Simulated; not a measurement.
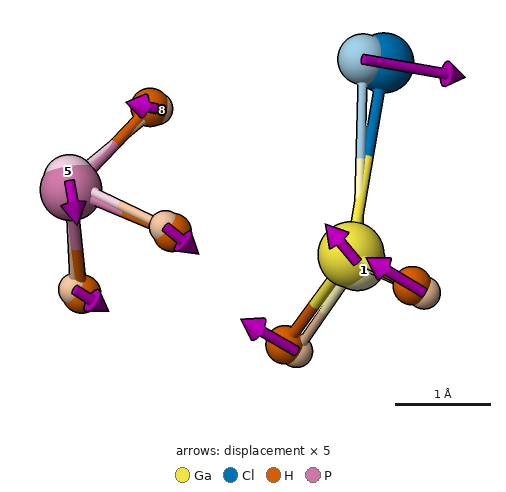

A relaxation of GaPH₅Cl. The starting structure is drawn faded, the final one solid; purple arrows show the displacements, 5 times their true length. The two geometries are superimposed by the best rigid fit.

The picture is a ball-and-stick view, seen at a tilt.

The run was meant to prepare an end point of a later path (reaction) calculation, from a guessed geometry; whether the relaxed structure still is that end point isn't judged here.

The calculation used RKS PBE0-D4/def2-SVP. Set-up: no spin polarisation; force threshold 0.03 eV/Å; at most 50 steps.

**What did the optimiser do to the structure, and how much energy did it gain?**

The Cl atom moves most after the best rigid fit: 0.25 Å. Largest moves by element: Cl 0.25 Å, H 0.15 Å, Ga 0.11 Å, P 0.10 Å. Near-neighbour distances that change, for instance: Ga–P 3.485 → 3.369 Å, Cl–Ga 2.219 → 2.170 Å, H–P 1.426 → 1.431 Å. Over 5 geometry steps the energy falls by 1.13 kcal/mol. The largest force component goes from 0.63 to 0.023 eV/Å. Cost: 17 s on 2 threads of Intel(R) Xeon(R) Platinum 8259CL CPU @ 2.50GHz (Skylake/Cascade Lake), on a shared host, peak memory 0.23 GiB.

Limits of the set-up: the start holds two separate molecules, 2.6 Å apart at their closest, whose relative position is a soft coordinate.
